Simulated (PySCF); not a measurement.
# Run report: SiNH₅O₂, geometry relaxation

SiNH₅O₂, computed with PBE0-D3(BJ)/def2-SVP geometry optimisation, gas phase (PySCF 2.14.0).

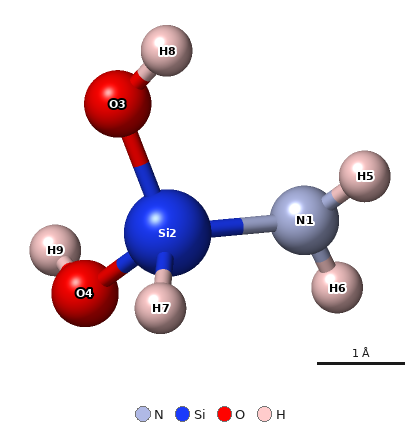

Fig. 1: The starting structure (ball-and-stick view, seen at a tilt; atoms are numbered from 1 in the order of the input). Bond lengths as drawn: H–N 0.97 to 1.01 Å, H–O 0.94 to 0.97 Å, H–Si 1.46 Å, N–Si 1.75 Å and O–Si 1.60 to 1.64 Å.

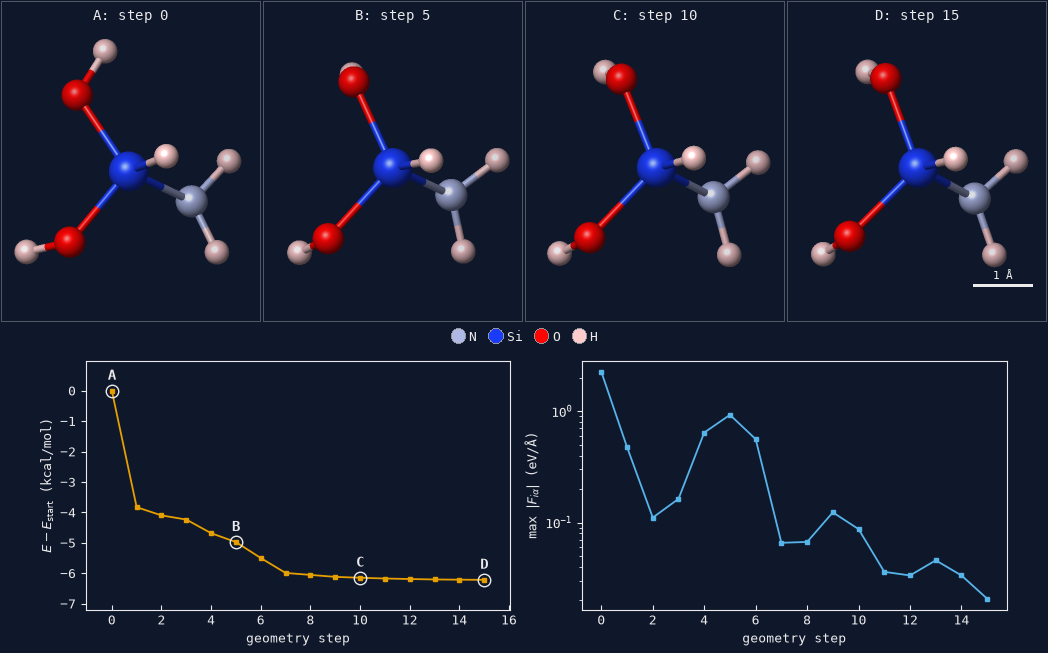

Fig. 2: Frames of the relaxation (ball-and-stick view, seen at a tilt) above the curves, on which the letters mark them (steps are counted from 0).

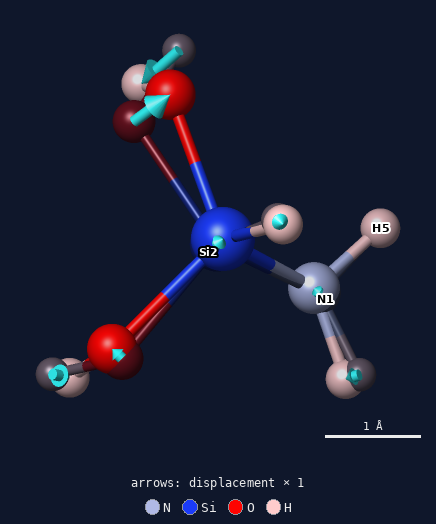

Fig. 3: Start (faint) and end (solid) with the displacements as teal arrows, at true length (ball-and-stick view, seen at a tilt). The two geometries are laid on each other by the best rigid fit. The atom that moves furthest after the best rigid fit is H8 (0.60 Å). By element the largest moves are H 0.60 Å, O 0.53 Å, Si 0.13 Å, N 0.08 Å. Distances before and after: Si2–O4 1.596 → 1.659 Å, N1–H6 0.967 → 1.015 Å, N1–Si2 1.750 → 1.727 Å, Si2–H7 1.457 → 1.479 Å. Among the angles that change: O3–Si2–H7 111.8° → 104.6°, O3–Si2–O4 108.8° → 115.8°, Si2–O4–H9 119.8° → 115.6°. The energy falls by 6.21 kcal/mol in 15 geometry steps. The largest force component goes from 2.3 to 0.021 eV/Å. (Atoms are counted from 1 in the order of the input.)

These pictures come from the run below.

## Input
```
{"job": {"xc": "PBE0", "basis": "def2-SVP", "d3": "d3bj", "grid": 1, "shake": 0.01, "kind": "geom"}, "charge": 0, "multiplicity": 1}
N      1.307630     0.060750    -0.309510
Si    -0.300150    -0.141950     0.350090
O     -1.225760     1.137180    -0.098310
O     -0.926370    -1.471610    -0.270980
H      1.803690     0.909110    -0.088010
H      1.902610    -0.702030    -0.301620
H     -0.361640    -0.376810     1.787110
H     -0.878150     2.031420     0.049820
H     -1.264040    -1.463220    -1.152310
```

The first line tells a small driver script what to run in PySCF; the rest is the geometry in Å.

Launched with:
```bash
OMP_NUM_THREADS=1 python <driver script> task.json out
```

## Output
```
step   0  E = -497.21534945  max force = 0.043876
step   1  E = -497.22144855  max force = 0.009256
step   2  E = -497.22187767  max force = 0.002155
step   3  E = -497.22209720  max force = 0.003173
step   4  E = -497.22281091  max force = 0.012497
step   5  E = -497.22327596  max force = 0.018035
step   6  E = -497.22411135  max force = 0.010911
step   7  E = -497.22489243  max force = 0.001280
step   8  E = -497.22499501  max force = 0.001303
step   9  E = -497.22509876  max force = 0.002402
step  10  E = -497.22514437  max force = 0.001698
step  11  E = -497.22518403  max force = 0.000703
step  12  E = -497.22521150  max force = 0.000652
step  13  E = -497.22523339  max force = 0.000891
step  14  E = -497.22524575  max force = 0.000651
step  15  E = -497.22525312  max force = 0.000402
optimisation converged
```

## Trajectory as extended XYZ (Å, eV, eV/Å), 11 of the 16 frames kept, from step=0 to step=15
```
9
Properties=species:S:1:pos:R:3:forces:R:3 step=0 energy=-13529.91881
N     1.3076    0.0607   -0.3095   -2.2562   1.8926   0.2257
Si   -0.3001   -0.1419    0.3501    1.5358   0.8630  -0.0153
O    -1.2258    1.1372   -0.0983   -0.0474   1.1133   0.0344
O    -0.9264   -1.4716   -0.2710   -0.6260  -1.7015   0.0902
H     1.8037    0.9091   -0.0880    0.2839   0.2358   0.0128
H     1.9026   -0.7020   -0.3016    1.5719  -1.9825   0.0385
H    -0.3616   -0.3768    1.7871    0.0454   0.0648   0.6413
H    -0.8781    2.0314    0.0498   -0.2503  -0.4972  -0.1241
H    -1.2640   -1.4632   -1.1523   -0.2571   0.0117  -0.9035
9
Properties=species:S:1:pos:R:3:forces:R:3 step=2 energy=-13530.09645
N     1.2606    0.0855   -0.3318    0.0604  -0.0554   0.0304
Si   -0.2902   -0.1364    0.4029    0.0019   0.0228  -0.0615
O    -1.2392    1.1676    0.0092   -0.0163   0.0038   0.1108
O    -0.9769   -1.5206   -0.1807   -0.0248  -0.0250   0.0516
H     1.8038    0.9187   -0.1293   -0.0069   0.0015   0.0075
H     1.8810   -0.7211   -0.3506   -0.0735   0.0660  -0.0291
H    -0.2801   -0.3246    1.8757   -0.0092  -0.0135   0.0074
H    -0.8106    1.9859   -0.2491    0.0367  -0.0089  -0.0794
H    -1.2981   -1.4750   -1.0859    0.0317   0.0085  -0.0378
9
Properties=species:S:1:pos:R:3:forces:R:3 step=3 energy=-13530.10242
N     1.2542    0.0857   -0.3306   -0.0778   0.1632   0.0264
Si   -0.2936   -0.1334    0.4088    0.0252  -0.0149   0.0325
O    -1.2339    1.1791    0.0271   -0.0315   0.0087   0.1299
O    -0.9856   -1.5149   -0.1721   -0.0358  -0.0448  -0.0114
H     1.8040    0.9125   -0.1186   -0.0015  -0.0142   0.0004
H     1.8635   -0.7213   -0.3751    0.0803  -0.1244  -0.0314
H    -0.2822   -0.3367    1.8794   -0.0073   0.0225   0.0104
H    -0.7930    1.9754   -0.2735    0.0401   0.0249  -0.1033
H    -1.2832   -1.4664   -1.0851    0.0084  -0.0210  -0.0535
9
Properties=species:S:1:pos:R:3:forces:R:3 step=4 energy=-13530.12185
N     1.2312    0.0851   -0.3244   -0.3945   0.6426   0.0840
Si   -0.3048   -0.1205    0.4384    0.0698  -0.1174   0.2520
O    -1.1976    1.2370    0.1154   -0.0518   0.0396   0.2062
O    -1.0278   -1.4833   -0.1472   -0.0066  -0.0612  -0.2039
H     1.8151    0.8769   -0.0741    0.0151  -0.0416  -0.0158
H     1.7948   -0.7264   -0.4790    0.4085  -0.5663  -0.1044
H    -0.2876   -0.3748    1.8999   -0.0135   0.1192   0.0237
H    -0.7453    1.9194   -0.3818    0.0356   0.0839  -0.1787
H    -1.2276   -1.4334   -1.0869   -0.0626  -0.0988  -0.0631
9
Properties=species:S:1:pos:R:3:forces:R:3 step=6 energy=-13530.15723
N     1.2146    0.0726   -0.3198   -0.3384   0.5611   0.1183
Si   -0.3073   -0.1004    0.4765    0.0494  -0.1526   0.2561
O    -1.1243    1.3212    0.2380    0.0094   0.0579   0.1661
O    -1.0701   -1.4306   -0.1446    0.0472  -0.0090  -0.2422
H     1.8474    0.8137   -0.0369    0.0189  -0.0277  -0.0377
H     1.7225   -0.7465   -0.5899    0.3456  -0.5153  -0.1252
H    -0.2939   -0.3827    1.9309   -0.0235   0.1187   0.0137
H    -0.7734    1.8375   -0.4913   -0.0241   0.0673  -0.1323
H    -1.1652   -1.4047   -1.1023   -0.0845  -0.1006  -0.0167
9
Properties=species:S:1:pos:R:3:forces:R:3 step=8 energy=-13530.18128
N     1.2176    0.0543   -0.3280    0.0272  -0.0670  -0.0349
Si   -0.2943   -0.0915    0.4946   -0.0186   0.0078  -0.0336
O    -1.0690    1.3687    0.3246    0.0653  -0.0191  -0.0371
O    -1.0737   -1.3959   -0.1731    0.0172   0.0414   0.0207
H     1.8761    0.7793   -0.0645   -0.0030   0.0129  -0.0156
H     1.7112   -0.7896   -0.6046   -0.0312   0.0598   0.0608
H    -0.2953   -0.3543    1.9505   -0.0090  -0.0368  -0.0066
H    -0.8713    1.8123   -0.5074   -0.0467  -0.0057   0.0316
H    -1.1510   -1.4032   -1.1318   -0.0013   0.0068   0.0146
9
Properties=species:S:1:pos:R:3:forces:R:3 step=9 energy=-13530.18410
N     1.2252    0.0490   -0.3361    0.0606  -0.1235  -0.0379
Si   -0.2831   -0.0897    0.4935   -0.0362   0.0824  -0.0357
O    -1.0513    1.3760    0.3448    0.0418  -0.0389  -0.0126
O    -1.0738   -1.3834   -0.1781   -0.0122  -0.0064   0.0430
H     1.8844    0.7801   -0.0914   -0.0260   0.0248  -0.0003
H     1.7221   -0.8044   -0.5784   -0.0405   0.0836   0.0383
H    -0.2856   -0.3623    1.9475    0.0067  -0.0322  -0.0023
H    -0.9279    1.8090   -0.5060   -0.0102  -0.0086   0.0173
H    -1.1595   -1.3942   -1.1354    0.0161   0.0189  -0.0097
9
Properties=species:S:1:pos:R:3:forces:R:3 step=10 energy=-13530.18534
N     1.2281    0.0448   -0.3420    0.0367  -0.0873  -0.0229
Si   -0.2778   -0.0892    0.4921   -0.0169   0.0698  -0.0096
O    -1.0404    1.3789    0.3535    0.0115  -0.0211   0.0071
O    -1.0765   -1.3778   -0.1780   -0.0294  -0.0247   0.0245
H     1.8815    0.7849   -0.1090   -0.0259   0.0238   0.0013
H     1.7310   -0.8102   -0.5611   -0.0117   0.0456   0.0135
H    -0.2768   -0.3700    1.9446    0.0102  -0.0162  -0.0006
H    -0.9552    1.8058   -0.5044    0.0059  -0.0034  -0.0002
H    -1.1634   -1.3873   -1.1352    0.0198   0.0136  -0.0131
9
Properties=species:S:1:pos:R:3:forces:R:3 step=12 energy=-13530.18717
N     1.2261    0.0367   -0.3530   -0.0333   0.0261   0.0093
Si   -0.2746   -0.0925    0.4917    0.0319  -0.0234   0.0178
O    -1.0263    1.3794    0.3629   -0.0270   0.0257   0.0206
O    -1.0868   -1.3761   -0.1725   -0.0301  -0.0047  -0.0120
H     1.8526    0.8074   -0.1461   -0.0027   0.0044  -0.0071
H     1.7552   -0.8091   -0.5327    0.0335  -0.0286  -0.0118
H    -0.2603   -0.3833    1.9425    0.0024   0.0086   0.0007
H    -0.9768    1.7990   -0.5008    0.0111   0.0025  -0.0147
H    -1.1589   -1.3815   -1.1315    0.0143  -0.0105  -0.0028
9
Properties=species:S:1:pos:R:3:forces:R:3 step=14 energy=-13530.18810
N     1.2176    0.0331   -0.3608   -0.0157   0.0271   0.0091
Si   -0.2761   -0.0965    0.4962    0.0096  -0.0335  -0.0030
O    -1.0193    1.3813    0.3727   -0.0124   0.0054  -0.0019
O    -1.0980   -1.3771   -0.1655   -0.0016   0.0280  -0.0041
H     1.8212    0.8287   -0.1815    0.0085  -0.0064  -0.0072
H     1.7715   -0.8005   -0.5250    0.0046  -0.0104  -0.0013
H    -0.2545   -0.3858    1.9470    0.0015   0.0027   0.0004
H    -0.9790    1.7927   -0.4959   -0.0004   0.0019   0.0013
H    -1.1330   -1.3959   -1.1268    0.0059  -0.0148   0.0067
9
Properties=species:S:1:pos:R:3:forces:R:3 step=15 energy=-13530.18830
N     1.2146    0.0341   -0.3628    0.0049   0.0058   0.0011
Si   -0.2767   -0.0964    0.4979   -0.0076  -0.0074  -0.0084
O    -1.0202    1.3823    0.3759    0.0004  -0.0118  -0.0070
O    -1.0998   -1.3765   -0.1630    0.0042   0.0207   0.0028
H     1.8159    0.8332   -0.1916    0.0048  -0.0038  -0.0028
H     1.7719   -0.7978   -0.5267   -0.0097   0.0042   0.0034
H    -0.2535   -0.3840    1.9490    0.0030  -0.0010   0.0005
H    -0.9821    1.7914   -0.4940   -0.0037   0.0014   0.0054
H    -1.1197   -1.4063   -1.1243    0.0038  -0.0081   0.0051
```

## Results in brief

- outcome: converged
- total energy: −497.225253 hartree
- dipole moment: 3.27 D
- point group: Cs
- hardware: 1 CPU thread, shared host
- wall time: 32 s
- peak memory: 0.37 GiB

Hardware: one thread of Arm Neoverse V2. The machine was shared with other jobs.
